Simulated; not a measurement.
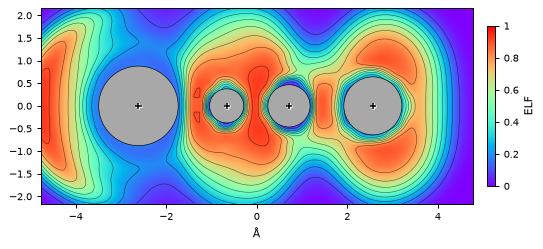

The electron localisation function on a plane through atoms (crosses mark nuclei in the plane; grey discs cover the cores).

All numbers below come from isolated molecule in a Gaussian basis; Kohn-Sham density functional theory, functional PBE0.

Candidates:
A. CH2AlFSi
B. C3H6ClF
C. CBBrZn (triplet)

Q: Which candidate gave the map?

A: Candidate C: CBBrZn on a plane that holds the molecular axis, which holds C, B, Br and Zn. C–B (1.38 Å): the ELF peaks at about 0.90 between the atoms (localised, covalent bonding). B–Br (1.85 Å): the ELF peaks at about 0.90 between the atoms; a polar covalent bond.

Cost: 3 timed runs behind this (inputs of 4 to 11 atoms) took 7.8 to 13 s of wall time each, on 1 to 2 threads of Arm Neoverse V1. The hosts were shared, and the program was a development build.
